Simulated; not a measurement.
## Electronic structure of CH6FGaSi (SMILES F[SiH2][CH2][GaH2]) in real space

```xyz
10

C     0.2330    1.0634   -0.5920
F    -0.8496   -1.3365   -0.0243
Ga    0.4524    0.1752    1.2036
Si   -0.7860   -0.2746   -1.3379
H    -0.1680   -1.0558   -2.4429
H     1.1993    1.2123   -1.0985
H    -0.2969    2.0254   -0.5131
H     1.7295   -0.6931    1.4372
H    -0.5600    0.5512    2.3319
H    -2.2044    0.0510   -1.6466
```

Geometry: r2SCAN-D4/def2-SVP.

All numbers below come from an electronic-structure code, isolated molecule in a Gaussian basis; Kohn-Sham density functional theory, functional PBE0.

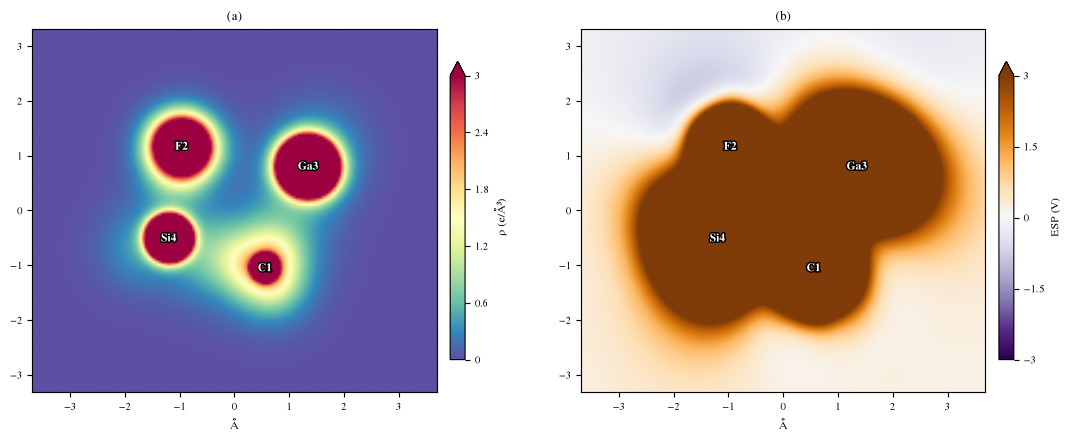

Figure 1. (a) total electron density; (b) molecular electrostatic potential on the plane of atoms C1, Si4 and F2.

Describe what can be read from this map.

The section cuts through C, F, Ga and Si sites.
Si–F (1.69 Å): the density is about 0.93 e/Å³ at the midpoint.
C–Si (1.84 Å): ρ at the midpoint is about 1 e/Å³.
C–Ga (2.02 Å): ρ at the midpoint is about 0.7 e/Å³.
In this plane, outside the dense part of the molecule, the potential is most negative (−0.8 V) near F2.

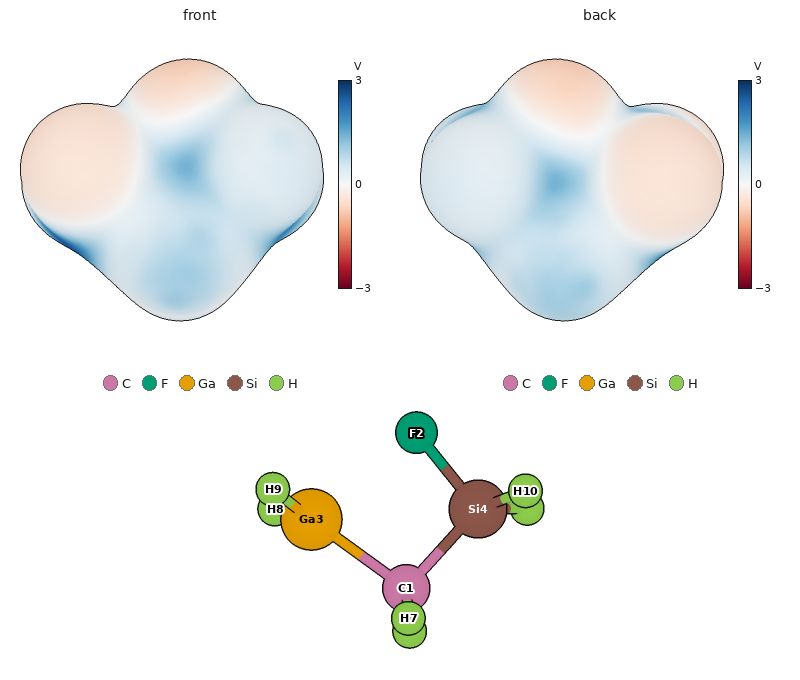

Figure 2. The molecular electrostatic potential painted on the density surface at 0.002 e/bohr³, seen from the front and from behind; red is negative and blue positive. The bare structure is drawn below in the same view.

Which sites attract a positive test charge, and which a negative one?

A positive charge is drawn to the negative regions and a negative charge to the positive ones. The most negative region (about −0.7 V) lies over F2, the most positive (about +2.4 V) over Ga3.

How polar is the molecule by this calculation?

Its dipole moment is 1.98 D.

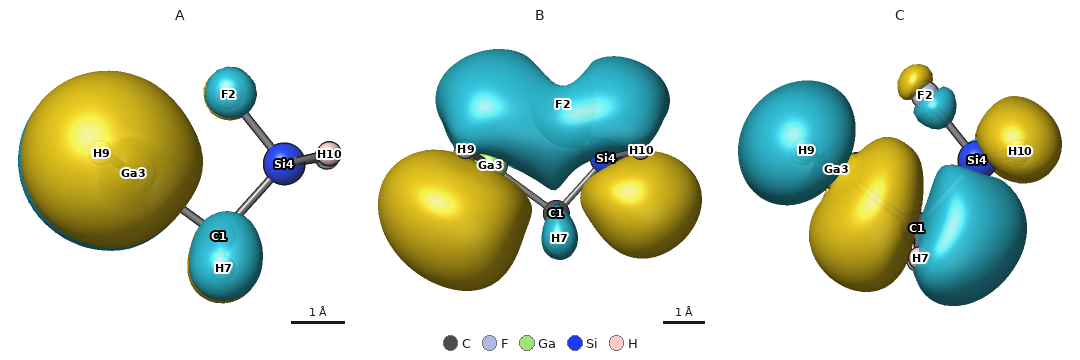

Figure 3. Three frontier orbitals at ±0.05 Å⁻³ᐟ² (yellow and cyan are the two phases), in no order.

Which picture is the HOMO−1, the HOMO and the LUMO?

A is the HOMO−1 (−8.31 eV). Its weight (Hirshfeld) is mainly on Ga3 (about 35 %), H8 (about 30 %) and H9 (about 30 %). C is the HOMO (−7.85 eV). By Hirshfeld shares it lies mainly on C1 (about 40 %), Ga3 (about 25 %), Si4 (about 10 %), H8 (about 5 %) and H9 (about 5 %). B is the LUMO (−1.06 eV). It lies mainly on Ga3 (about 50 %) and Si4 (about 25 %).

What is the HOMO–LUMO gap?

6.79 eV between the orbital energies.

The run behind this (10 atoms in its input) took 7.5 s of wall time on 2 threads of AMD EPYC 7R43 (Zen 3). Launch command: `dft run input.yaml --threads 2 --pin off --max-ram 4350MiB --events-out events.jsonl --progress --plain --runs-dir runs`. The host was shared with other jobs. The program was a development build.
